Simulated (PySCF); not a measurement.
C$_{5}$H$_{6}$: NMR shielding calculation

- system: C$_{5}$H$_{6}$
- method: GIAO PBE0/pcSseg-1 NMR shielding, non-relativistic, gas phase (PySCF 2.14.0)

The geometry comes from this level: GFN2-xTB, MD frame at 11700 fs, 200 K. Figures and captions count atoms from 1; the log counts them from 0 in places.

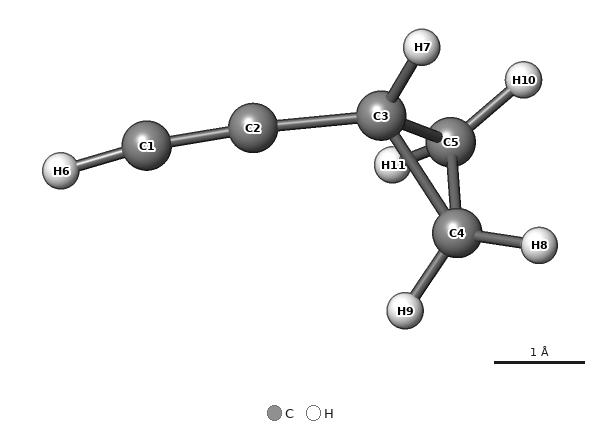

The structure (ball-and-stick view, seen at a tilt; atoms are numbered from 1 in the order of the input). Bond lengths as drawn: C–C 1.20 to 1.56 Å and C–H 1.01 to 1.11 Å.

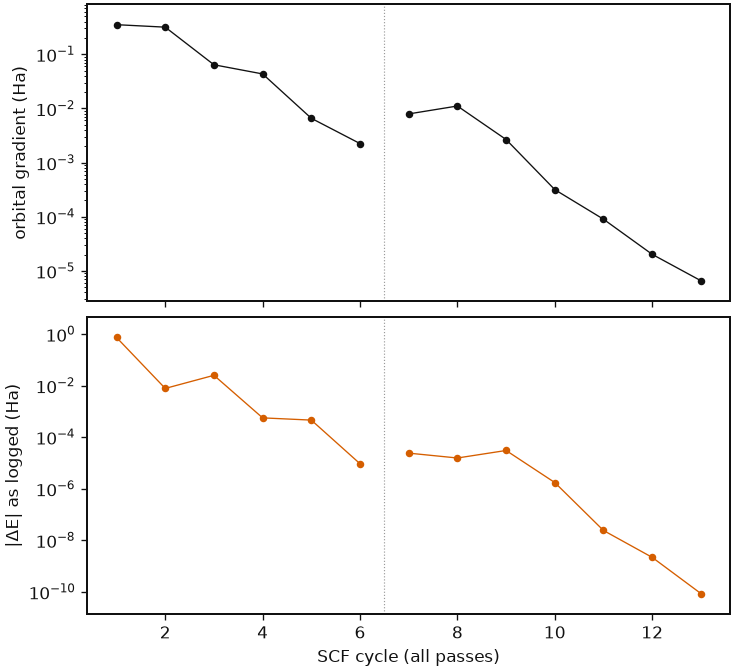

Convergence of the self-consistent field: orbital gradient and size of the energy change against the SCF cycle. The dotted line marks the change from a coarse to the final integration grid. The first 6 cycles use a coarse grid, the final grid takes over at cycle 7, and the field converges after 13 cycles in all.

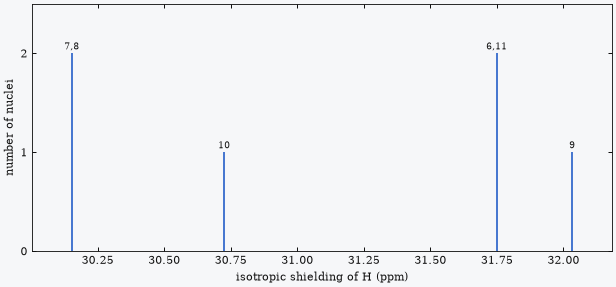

Isotropic shieldings of the hydrogen nuclei in this fixed geometry, labelled by atom number; shielding grows to the right, so chemical shift grows to the left. The least shielded is H7 (30.2 ppm), the most shielded H9 (32.0 ppm).

The input that produced these results follows, with the program's output.

### The input
```
{"job": {"kind": "nmr", "xc": "PBE0", "basis": "pcSseg-1", "pop": false}, "charge": 0, "multiplicity": 1}
C     -4.663713     6.818140    -3.096306
C     -3.706963     6.090515    -3.157985
C     -2.577634     5.220673    -3.328590
C     -2.124058     4.910323    -4.792409
C     -1.301923     5.753731    -3.842680
H     -5.367464     7.539551    -3.173389
H     -2.473834     4.357845    -2.648898
H     -1.813819     3.890710    -5.093271
H     -2.652079     5.462137    -5.521693
H     -0.439009     5.332607    -3.345432
H     -1.377580     6.790314    -3.988997
```

The first line tells a small driver script what to run in PySCF; the rest is the geometry in Å.

Command:
```bash
OMP_NUM_THREADS=1 python <driver script> task.json out
```

### The program's output
```
coarse grid: 9152 points
cycle   1  E = -193.6978027487  dE =  7.304e-01  |g| = 3.515e-01  |ddm| = 3.096e+00
cycle   2  E = -193.7055152403  dE = -7.712e-03  |g| = 3.164e-01  |ddm| = 7.240e-01
cycle   3  E = -193.7304162589  dE = -2.490e-02  |g| = 6.395e-02  |ddm| = 3.232e-01
cycle   4  E = -193.7309717080  dE = -5.554e-04  |g| = 4.332e-02  |ddm| = 7.716e-02
cycle   5  E = -193.7314266641  dE = -4.550e-04  |g| = 6.574e-03  |ddm| = 3.170e-02
cycle   6  E = -193.7314358907  dE = -9.227e-06  |g| = 2.245e-03  |ddm| = 7.473e-03
final grid: 88272 points
cycle   7  E = -193.7633128542  dE = -2.377e-05  |g| = 7.919e-03  |ddm| = 3.419e-02
cycle   8  E = -193.7632974549  dE =  1.540e-05  |g| = 1.108e-02  |ddm| = 1.469e-02
cycle   9  E = -193.7633276022  dE = -3.015e-05  |g| = 2.667e-03  |ddm| = 9.110e-03
cycle  10  E = -193.7633293211  dE = -1.719e-06  |g| = 3.170e-04  |ddm| = 1.925e-03
cycle  11  E = -193.7633293449  dE = -2.372e-08  |g| = 9.015e-05  |ddm| = 3.903e-04
cycle  12  E = -193.7633293470  dE = -2.149e-09  |g| = 2.027e-05  |ddm| = 1.157e-04
cycle  13  E = -193.7633293471  dE = -8.487e-11  |g| = 6.603e-06  |ddm| = 2.231e-05
converged SCF energy = -193.7633293471

GIAO shielding tensors (ppm)
atom      isotropic    diamagn.    paramagn.     s11        s22        s33       span
  0 C      116.948     244.215    -127.266     40.145     46.569    264.131    223.986
  1 C       91.200     251.341    -160.141    -12.121     -7.356    293.076    305.197
  2 C      181.289     231.086     -49.797    154.093    164.163    225.611     71.518
  3 C      174.685     247.763     -73.078    137.343    171.150    215.563     78.220
  4 C      175.471     247.217     -71.746    154.973    172.203    199.236     44.263
  5 H       31.741      31.345       0.396     25.838     26.223     43.162     17.323
  6 H       30.153      34.233      -4.080     22.761     27.504     40.195     17.433
  7 H       30.153      30.325      -0.172     24.713     25.913     39.833     15.120
  8 H       32.033      27.817       4.216     26.074     29.311     40.714     14.639
  9 H       30.726      30.977      -0.251     25.075     26.505     40.597     15.522
 10 H       31.758      28.601       3.157     26.211     28.905     40.157     13.947
```

### Key numbers

| quantity | value |
| --- | --- |
| outcome | converged |
| total energy | −193.763329 hartree |
| HOMO | −7.19 eV |
| LUMO | 0.78 eV |
| dipole moment | 1.03 D |
| isotropic shielding, C | 91.2 to 181.3 ppm |
| isotropic shielding, H | 30.2 to 32.0 ppm |
| hardware | 1 CPU thread, shared host |
| wall time | 5.6 s |
| peak memory | 0.53 GiB |

Hardware: one thread of AMD EPYC 7B13. The machine was shared with other jobs.
